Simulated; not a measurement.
Run report: CH$_{7}$BO$_{3}$Si, nudged elastic band (part 1 of 2)

- system: CH$_{7}$BO$_{3}$Si
- method: RKS PBE0-D4/def2-SVP

The run did not end well. One setting was made poor on purpose. It belongs to a series of runs on one base structure; here: band between the two ends.

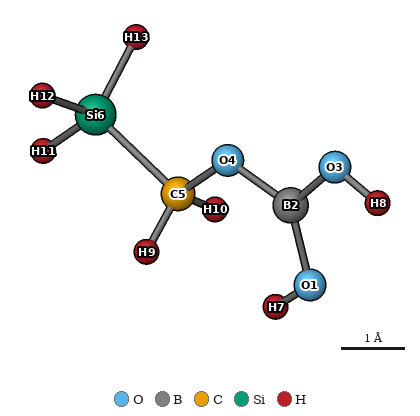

*The input geometry (ball-and-stick view, seen at a tilt; atoms are numbered from 1 in the order of the input).*

Bond lengths as drawn: B–O 1.36 to 1.37 Å, C–H 1.11 Å, C–O 1.40 Å, C–Si 1.90 Å, H–O 0.96 Å and H–Si 1.49 to 1.50 Å.

Input file
```yaml
crystal:
  periodic: [false, false, false]
  atoms:
    - { symbol: O, position_ang: [0.636195, -2.324097, 0.447427] }
    - { symbol: B, position_ang: [0.420815, -1.577681, -0.679199] }
    - { symbol: O, position_ang: [0.577915, -2.145441, -1.901704] }
    - { symbol: O, position_ang: [0.048125, -0.260509, -0.653187] }
    - { symbol: C, position_ang: [-0.142233, 0.425878, 0.557614] }
    - { symbol: Si, position_ang: [-0.580557, 2.23536, 0.17771] }
    - { symbol: H, position_ang: [0.497767, -1.840322, 1.266252] }
    - { symbol: H, position_ang: [0.839344, -3.067627, -1.82392] }
    - { symbol: H, position_ang: [0.768721, 0.410012, 1.1909] }
    - { symbol: H, position_ang: [-0.960435, -0.018883, 1.160366] }
    - { symbol: H, position_ang: [-0.782732, 2.954331, 1.474307] }
    - { symbol: H, position_ang: [0.53392, 2.877918, -0.577232] }
    - { symbol: H, position_ang: [-1.836444, 2.29616, -0.624534] }
basis:
  gaussian: { orbitals: def2-SVP }
hamiltonian:
  xc: pbe0
  dispersion: d4
neb:
  order_check: false
  images: 5
  f_tol: 0.03
  max_iterations: 10
  final_atoms:
    - { symbol: O, position_ang: [1.52473428, -1.19938464, 0.48848113] }
    - { symbol: B, position_ang: [0.52368278, -1.40863833, -0.41147361] }
    - { symbol: O, position_ang: [0.68553688, -2.30803145, -1.42453271] }
    - { symbol: O, position_ang: [-0.65126428, -0.72509767, -0.30655458] }
    - { symbol: C, position_ang: [-0.85622214, 0.23041605, 0.71724774] }
    - { symbol: Si, position_ang: [-0.39200889, 1.97499097, 0.12221512] }
    - { symbol: H, position_ang: [2.28789784, -1.75337926, 0.29943577] }
    - { symbol: H, position_ang: [-0.09920709, -2.3520872, -1.97987143] }
    - { symbol: H, position_ang: [-0.27278523, -0.02032632, 1.62009062] }
    - { symbol: H, position_ang: [-1.92157861, 0.20568999, 1.00095329] }
    - { symbol: H, position_ang: [-0.60942964, 2.95856473, 1.22875599] }
    - { symbol: H, position_ang: [1.0417073, 2.00234077, -0.29417988] }
    - { symbol: H, position_ang: [-1.2406622, 2.36004138, -1.04576742] }
  initial_path:
    images:
      - { positions_ang: [[0.636195, -2.324097, 0.447427], [0.420815, -1.577681, -0.679199], [0.577915, -2.145441, -1.901704], [0.048125, -0.260509, -0.653187], [-0.142233, 0.425878, 0.557614], [-0.580557, 2.23536, 0.17771], [0.497767, -1.840322, 1.266252], [0.839344, -3.067627, -1.82392], [0.768721, 0.410012, 1.1909], [-0.960435, -0.018883, 1.160366], [-0.782732, 2.954331, 1.474307], [0.53392, 2.877918, -0.577232], [-1.836444, 2.29616, -0.624534]] }
      - { positions_ang: [[0.72148095, -2.39732073, 0.48003462], [0.3902226, -1.52190616, -0.5500059], [0.71885648, -1.77385411, -1.77732195], [-0.24904056, -0.4095361, -0.40893729], [-0.30620399, 0.41220376, 0.66997631], [-0.53417195, 2.14676454, 0.08042503], [0.82506379, -1.91350746, 1.23864366], [0.78283786, -2.57303375, -1.9585561], [0.60785136, 0.0294383, 1.12361486], [-1.1427599, 0.17280415, 1.30631567], [-0.61543195, 3.00542008, 1.25129311], [0.6093571, 2.53249217, -0.70594259], [-1.78766079, 2.25513431, -0.73473941]] }
      - { positions_ang: [[0.80676689, -2.47054447, 0.51264224], [0.35963021, -1.46613131, -0.4208128], [0.85979796, -1.40226722, -1.6529399], [-0.54620613, -0.5585632, -0.16468759], [-0.47017499, 0.39852953, 0.78233861], [-0.48778689, 2.05816908, -0.01685994], [1.15236059, -1.98669291, 1.21103532], [0.72633171, -2.0784405, -2.0931922], [0.44698173, -0.3511354, 1.05632972], [-1.3250848, 0.3644913, 1.45226533], [-0.4481319, 3.05650916, 1.02827922], [0.6847942, 2.18706634, -0.83465319], [-1.73887758, 2.21410861, -0.84494482]] }
      - { positions_ang: [[0.89205284, -2.5437682, 0.54524985], [0.32903781, -1.41035647, -0.29161971], [1.00073944, -1.03068033, -1.52855785], [-0.84337169, -0.70759031, 0.07956212], [-0.63414598, 0.38485529, 0.89470092], [-0.44140184, 1.96957362, -0.11414491], [1.47965738, -2.05987837, 1.18342698], [0.66982557, -1.58384725, -2.22782831], [0.28611209, -0.7317091, 0.98904458], [-1.5074097, 0.55617845, 1.598215], [-0.28083185, 3.10759824, 0.80526533], [0.7602313, 1.84164052, -0.96336378], [-1.69009437, 2.17308292, -0.95515023]] }
      - { positions_ang: [[1.10294665, -2.09564035, 0.52632695], [0.39391947, -1.40978376, -0.33157101], [0.89567192, -1.45646404, -1.4938828], [-0.77933589, -0.71342609, -0.04914345], [-0.70817137, 0.33337554, 0.83554986], [-0.42493752, 1.9713794, -0.03535824], [1.74907087, -1.957712, 0.88876324], [0.41348135, -1.83992724, -2.14517601], [0.09981299, -0.49458151, 1.19939326], [-1.645466, 0.43934896, 1.39912776], [-0.39036444, 3.0579204, 0.94642888], [0.85405663, 1.89520727, -0.74030248], [-1.54028365, 2.23540241, -0.98535596]] }
      - { positions_ang: [[1.31384046, -1.6475125, 0.50740404], [0.45880112, -1.40921104, -0.37152231], [0.7906044, -1.88224774, -1.45920776], [-0.71530008, -0.71926188, -0.17784901], [-0.78219676, 0.28189579, 0.7763988], [-0.4084732, 1.97318519, 0.04342844], [2.01848435, -1.85554563, 0.5940995], [0.15713713, -2.09600722, -2.06252372], [-0.08648612, -0.25745392, 1.40974194], [-1.7835223, 0.32251948, 1.20004052], [-0.49989704, 3.00824256, 1.08759244], [0.94788197, 1.94877402, -0.51724118], [-1.39047293, 2.2977219, -1.01556169]] }
      - { positions_ang: [[1.52473428, -1.19938464, 0.48848113], [0.52368278, -1.40863833, -0.41147361], [0.68553688, -2.30803145, -1.42453271], [-0.65126428, -0.72509767, -0.30655458], [-0.85622214, 0.23041605, 0.71724774], [-0.39200889, 1.97499097, 0.12221512], [2.28789784, -1.75337926, 0.29943577], [-0.09920709, -2.3520872, -1.97987143], [-0.27278523, -0.02032632, 1.62009062], [-1.92157861, 0.20568999, 1.00095329], [-0.60942964, 2.95856473, 1.22875599], [1.0417073, 2.00234077, -0.29417988], [-1.2406622, 2.36004138, -1.04576742]] }
```

Machine: 2 threads of Intel Xeon (Sapphire Rapids), 16 GiB of memory available, shared host.

Launched with:
```bash
dft run input.yaml --threads 2 --pin off --max-ram 3072MiB --backend cpu --events-out ev --progress --plain --runs-dir out
```

What the program printed
```
Engine: dft, x86_64-unknown-linux-gnu
Functional definition: PBE0
  parameter a = 0.25
  parameter kappa = 0.804
  parameter beta = 0.06672455060314922
  exchange = (1 - a)*pbe_x(kappa = kappa, mu = beta*pi^2/3) + a*exact_x
  correlation = pbe_c(beta = beta)
1310 factors; integrals over basis functions are off by at most 3.4e-4 eV
mean field evaluation 1: about -15821.4331 eV, gradient 6.6e1 eV
mean field evaluation 2: about -15816.8577 eV, gradient 8.3e1 eV
mean field evaluation 4: about -15829.1693 eV, gradient 2.5e0 eV
mean field evaluation 8: about -15829.2385 eV, gradient 1.5e-1 eV
mean field evaluation 16: about -15829.2386 eV, gradient 4.1e-5 eV
mean field -15829.23859245 eV, -581.7137888292 hartree, gradient 4.1e-5 eV, S^2 0.000000; 0 other end points of the search recorded, 0 dependent functions left out
the calculation of the forces begins
reference -15829.23862187 eV, -581.7137899105 hartree; 28, 28 occupied and 95, 95 virtual orbitals, 1310 factors
1310 factors; integrals over basis functions are off by at most 5.6e-4 eV
mean field evaluation 32: about -15829.4146 eV, gradient 2.4e-5 eV
mean field -15829.41459050 eV, -581.7202566384 hartree, gradient 2.4e-5 eV, S^2 0.000000; 0 other end points of the search recorded, 0 dependent functions left out
[... from here on the field's lines of each further geometry are left out, up to the last ...]
NEB iter   1: max|band force component| = 2.419e1 eV/Å  barrier→ = 6.3568 eV  barrier← = 6.5432 eV  Δτ_max = 0.2000 Å  (186 SCF iters)
NEB iter   2: max|band force component| = 4.484e0 eV/Å  barrier→ = 3.3530 eV  barrier← = 3.5393 eV  Δτ_max = 0.2000 Å  (164 SCF iters)
NEB iter   3: max|band force component| = 2.300e0 eV/Å  barrier→ = 1.8998 eV  barrier← = 2.0862 eV  Δτ_max = 0.2000 Å  (159 SCF iters)
NEB iter   4: max|band force component| = 1.324e0 eV/Å  barrier→ = 1.1736 eV  barrier← = 1.3599 eV  Δτ_max = 0.2000 Å  (158 SCF iters)
NEB iter   5: max|band force component| = 8.811e-1 eV/Å  barrier→ = 0.7370 eV  barrier← = 0.9233 eV  Δτ_max = 0.1983 Å  (156 SCF iters)
NEB iter   6: max|band force component| = 1.839e0 eV/Å  barrier→ = 0.4910 eV  barrier← = 0.6774 eV  Δτ_max = 0.1012 Å  (145 SCF iters)
NEB iter   7: max|band force component| = 1.134e0 eV/Å  barrier→ = 0.3713 eV  barrier← = 0.5577 eV  Δτ_max = 0.1007 Å  (145 SCF iters)
NEB iter   8: max|band force component| = 5.290e-1 eV/Å  barrier→ = 0.3452 eV  barrier← = 0.5316 eV  Δτ_max = 0.1990 Å  (147 SCF iters)
NEB iter   9: max|band force component| = 7.983e-1 eV/Å  barrier→ = 0.2995 eV  barrier← = 0.4859 eV  Δτ_max = 0.1000 Å  (141 SCF iters)
the calculation of the forces begins
reference -15828.92974133 eV, -581.7024387599 hartree; 28, 28 occupied and 95, 95 virtual orbitals, 1310 factors
these checks for a lower state are left out or cut short: starts, cluster_reference, orbital_swaps, neighbouring_geometries, increment
1310 factors; integrals over basis functions are off by at most 4.7e-4 eV
mean field -15829.40745647 eV, -581.7199944677 hartree, gradient 1.1e-5 eV, S^2 0.000000; 0 other end points of the search recorded, 0 dependent functions left out
the calculation of the forces begins
reference -15829.40748641 eV, -581.7199955679 hartree; 28, 28 occupied and 95, 95 virtual orbitals, 1310 factors
NEB iter  10: max|band force component| = 9.579e-1 eV/Å  barrier→ = 0.3034 eV  barrier← = 0.4898 eV  CI = image 4  Δτ_max = 0.1989 Å  (144 SCF iters)
```

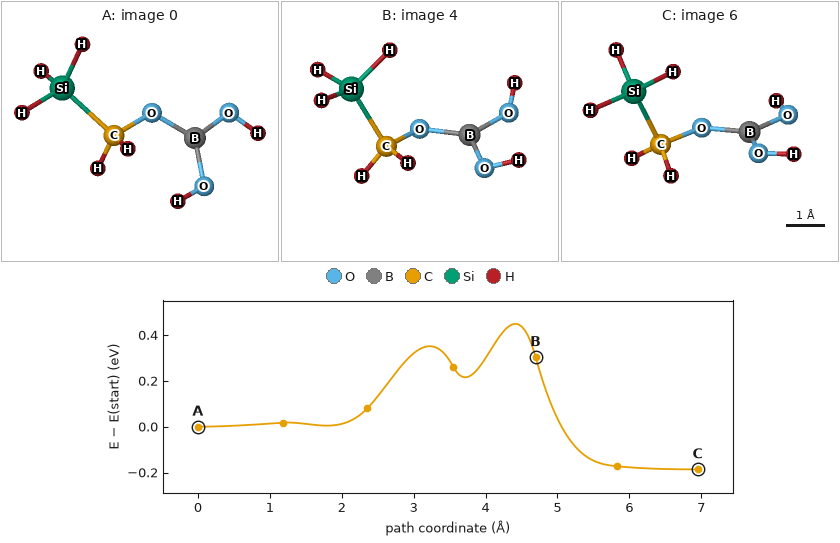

*Images of the last band (counted from 0; ball-and-stick, seen at a tilt) above the energy along the path; the line is a cubic interpolation that uses the forces.*

The highest image is number 4, 0.303 eV above the start and 0.490 eV above the end (the climbing image); the end lies 0.186 eV below the start. The path is 6.95 Å long. The band had not converged after 10 iterations.

Cost: the PBE0-D4/def2-SVP path search behind this (13 atoms in its input) lasted 2.3 min of wall time on 2 threads of Intel Xeon Platinum 8488C (Sapphire Rapids). The machine was shared, and the program was a development build.
